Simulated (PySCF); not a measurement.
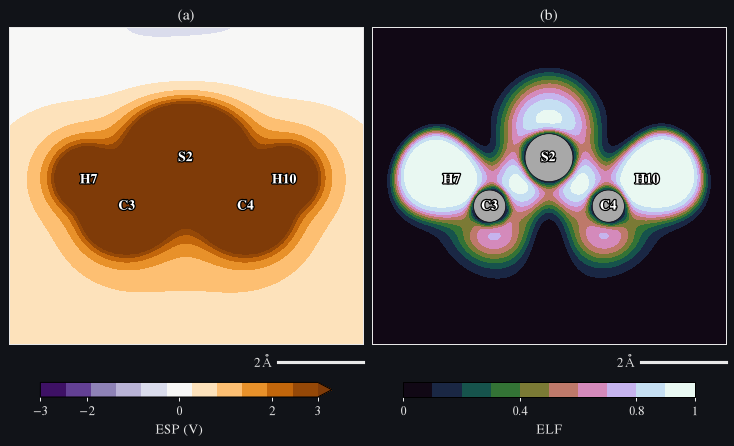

BF3···C2H6S (B(SMe2)F3). (a) molecular electrostatic potential; (b) electron localisation function on the plane of atoms C3, S2 and C4. Grey discs cover the atomic cores in the ELF map.

Geometry: PBE0-D3(BJ)/def2-SVP.

The calculation used PySCF 2.14.0, CAM-B3LYP/def2-SVPD, SCF density, gas phase.

| atom | x (Å) | y (Å) | z (Å) |
| --- | --- | --- | --- |
| B | 0.5075 | 0.6482 | -1.5910 |
| S | 0.4075 | 0.6409 | 0.5706 |
| C | 0.9400 | -1.0560 | 0.8478 |
| C | -1.3762 | 0.4940 | 0.7579 |
| H | 0.4157 | -1.7227 | 0.1500 |
| H | 0.7621 | -1.3459 | 1.8918 |
| H | 2.0170 | -1.0794 | 0.6346 |
| H | -1.7573 | -0.2636 | 0.0598 |
| H | -1.6311 | 0.2457 | 1.7967 |
| H | -1.7964 | 1.4744 | 0.4974 |
| F | 1.8374 | 0.5592 | -1.8009 |
| F | -0.0904 | 1.8193 | -1.8930 |
| F | -0.2052 | -0.4660 | -1.8995 |

Describe what can be read from this map.

- The plane passes through S, C and H nuclei.
- C–S (1.80 Å): the ELF peaks at about 0.95 between the atoms, as expected for a shared electron pair.
- C–H (1.10 Å): the ELF climbs to about 1 towards the hydrogen, as it does in any bond to H: an ordinary covalent bond to hydrogen.
- The ELF also peaks beside S2, away from the bonds: lone-pair regions.
- The potential has no marked negative region in this plane.

The TDDFT CAM-B3LYP/def2-SVPD run behind this (13 atoms in its input) took 58 s of wall time on one thread of Arm Neoverse V1, with a peak memory of 0.95 GiB. The host was shared with other jobs, which can slow a run.
